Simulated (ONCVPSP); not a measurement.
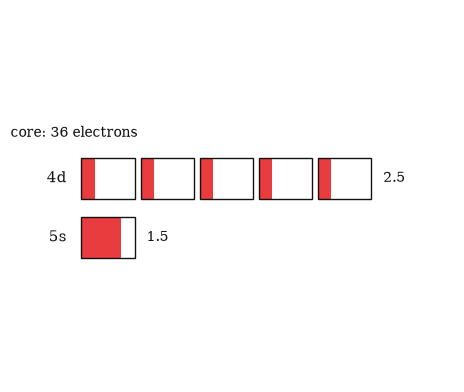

Figure 1. The valence shells of the reference configuration: a box for each of the 2l + 1 orbitals, shaded by the share of the shell that is filled, with the electron count at the right. The shells are those of the unaltered input.

Run report: Zr, pseudopotential generation

Zirconium (Zr, Z = 40), core [Kr], reference valence 4d2.5 5s1.5, valence charge 4. (This line and the method describe the unaltered input from which the odd one was made.) Level asked for: ONCV potential, PBE, fully relativistic, made with ONCVPSP 4.0.1.

## The input
```
# ATOM AND REFERENCE CONFIGURATION
# atsym  z   nc   nv     iexc    psfile
  Zr 40.00    8    2        4      upf
#
#   n    l    f
    1    0    2.00
    2    0    2.00
    2    1    6.00
    3    0    2.00
    3    1    6.00
    3    2   10.00
    4    0    2.00
    4    1    6.00
    4    2    2.50
    5    0    1.50
#
# PSEUDOPOTENTIAL AND OPTIMIZATION
# lmax
    2
#
#   l,   rc,      ep,       ncon, nbas, qcut
    0    3.10    0.00    4   14    2.00
    1    2.70    0.26    3    7    2.90
    2    2.30    0.00    4    9    5.60
#
# LOCAL POTENTIAL
# lloc, lpopt,  rc(5),   dvloc0
    4    3    1.70    1.00
#
# VANDERBILT-KLEINMAN-BYLANDER PROJECTORs
# l, nproj, debl
    0    2    3.30
    1    2    0.60
    2    2    1.60
#
# MODEL CORE CHARGE
# icmod, fcfact, rcfact
    4    0.55    0.00
#
# LOG DERIVATIVE ANALYSIS
# epsh1, epsh2, depsh
   -2.00    5.00    0.02
#
# OUTPUT GRID
# rlmax, drl
    6.00    0.01
#
# TEST CONFIGURATIONS
# ncnf
    4
# nvcnf
#   n    l    f
    2
    4    2    2.00
    5    0    2.00
#
    2
    4    2    2.00
    5    0    1.00
#
    2
    4    2    2.00
    5    0    0.00
#
    3
    4    2    2.00
    5    0    0.00
    5    1    1.00
#
```

Hardware: 1 CPU thread, shared host.

Command:
```bash
oncvpspr.x < Zr.dat > Zr.out
```

## The program's output (extracts)
```
ONCVPSP  (Optimized Norm-Conservinng Vanderbilt PSeudopotential)
relativistic version 4.0.1

ONCVPSP  (Optimized Norm-Conservinng Vanderbilt PSeudopotential)
relativistic version 4.0.1 03/01/2019

While it is not required under the terms of the GNU GPL, it is
suggested that you cite D. R. Hamann, Phys. Rev. B 88, 085117 (2013)
in any publication utilizing these pseudopotentials.

test_data: must have ncon+3 <= nbas <= ncon+5, l=   0
 for nproj=2
ERROR: test_data found   1 ERROR; stopping
```

## Outcome

- outcome: refused by the program

## What went wrong

One thing in this input was made wrong on purpose: nbas of l = 0 set to 14. The generator stopped with the message “test_data: must have ncon+3 <= nbas <= ncon+5, l= 0”. In words: the input breaks a rule of the program on the basis size: nbas must lie between ncon + 3 and ncon + 5.

Cost: the ONCVPSP run behind this lasted 0.01 s of wall time on one thread (processor not recorded).
